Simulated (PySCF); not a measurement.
C3H15N2PSi2

| atom | x (Å) | y (Å) | z (Å) |
| --- | --- | --- | --- |
| C | 2.6488 | 0.9587 | -0.5826 |
| N | 1.2284 | 1.1428 | -0.4103 |
| Si | 0.2480 | -0.1401 | 0.2257 |
| Si | 0.3893 | -1.8929 | -1.3164 |
| P | 0.8725 | -0.6579 | 2.3462 |
| N | -1.2993 | 0.6148 | 0.3953 |
| C | -2.2553 | 0.1209 | 1.3486 |
| C | -1.9295 | 1.1606 | -0.7789 |
| H | 3.1934 | 0.9543 | 0.3705 |
| H | 3.0571 | 1.7516 | -1.2104 |
| H | 2.8204 | 0.0019 | -1.0745 |
| H | 1.0196 | 2.0703 | -0.0656 |
| H | 0.3740 | -1.4378 | -2.7101 |
| H | 1.6067 | -2.7004 | -1.1583 |
| H | -0.7300 | -2.8348 | -1.1783 |
| H | 0.4188 | -1.9650 | 2.2970 |
| H | 2.1403 | -1.0345 | 1.9460 |
| H | -2.9256 | 0.9287 | 1.6543 |
| H | -1.7307 | -0.2465 | 2.2300 |
| H | -2.8673 | -0.6935 | 0.9378 |
| H | -2.5796 | 1.9930 | -0.4969 |
| H | -2.5391 | 0.4110 | -1.2991 |
| H | -1.1656 | 1.5220 | -1.4600 |

Geometry: GFN2-xTB.

These are results of PBE0/pcSseg-1, SCF density, gas phase, non-relativistic in PySCF, not measurements.

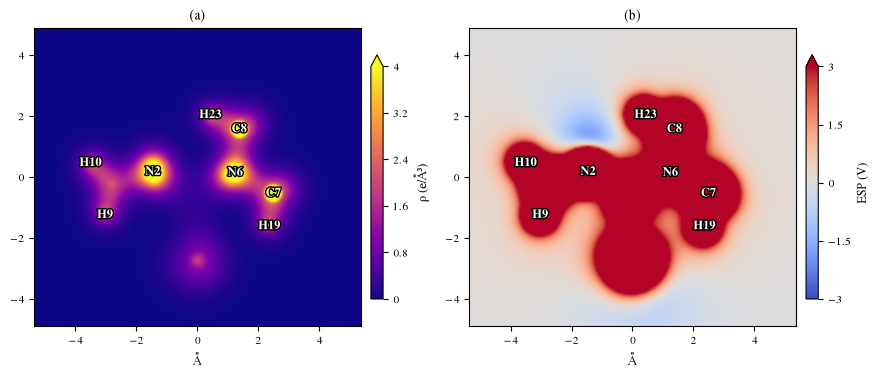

Figure 1. (a) total electron density; (b) molecular electrostatic potential on the plane of atoms N6, C7 and H19.

### Interpret the plot.

Atoms in the plane: N, C and H.
C–N (1.44 Å): ρ is about 2 e/Å³ halfway.
C–H (1.09 Å): ρ is about 2 e/Å³ halfway.
In this plane, outside the dense part of the molecule, the potential is most negative (−1.7 V) near N2.

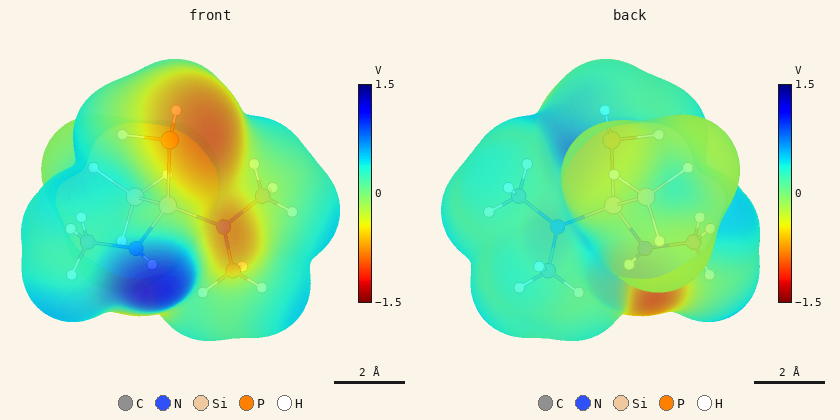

Figure 2. The electrostatic potential painted on the density surface at 0.001 e/bohr³, seen from the front and from behind; red is negative and blue positive.

### Where is the surface potential most negative and most positive?

The most negative region (about −0.9 V) lies over N2 and P5, the most positive (about +1.1 V) over H12.

Timing: the PBE0/pcSseg-1 NMR shielding run behind this (23 atoms in its input) needed 1.9 min on one thread of Arm Neoverse N1, with a peak memory of 1.1 GiB. The host was shared, so the time is rough.
